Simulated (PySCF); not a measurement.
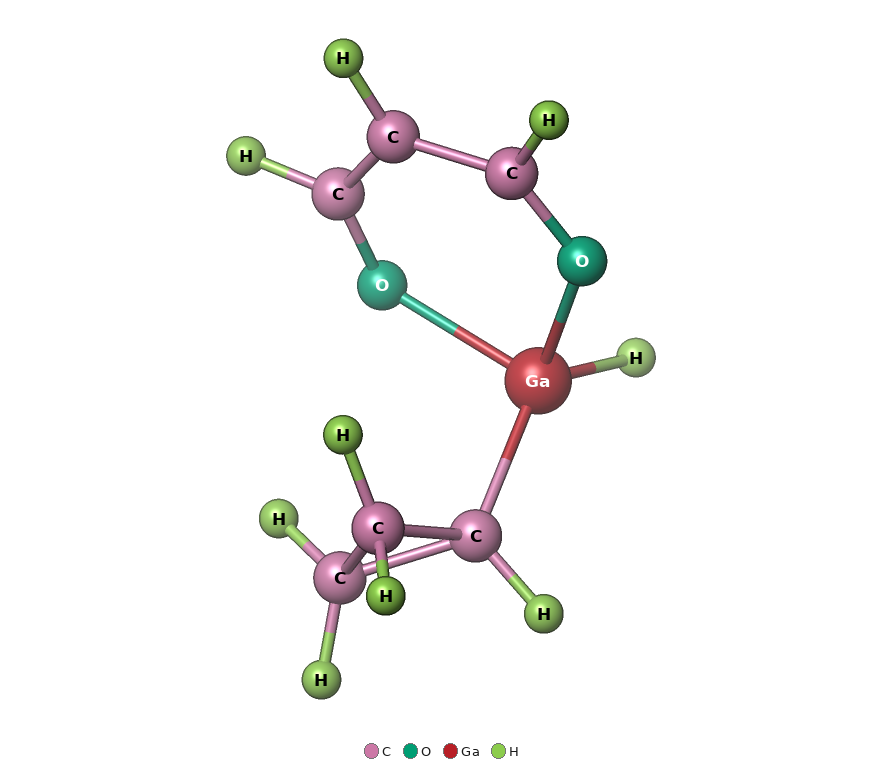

Distant atoms are faded towards the background colour. The computed structure is the end point of a PBE0-D3(BJ)/def2-SVP optimisation. No frequency run is at hand to confirm it as a minimum.

Question: List the symmetry elements and name the point group.

Answer: It has no symmetry element but the identity, so the point group is C1. The group has 1 operation. The geometry is chiral, and symmetry allows a dipole moment.

The PBE0-D3(BJ)/def2-SVP geometry optimisation behind this (18 atoms in its input) took 4.3 min on one thread of Arm Neoverse V1, with a peak memory of 0.89 GiB. The host was shared, so the time is rough.
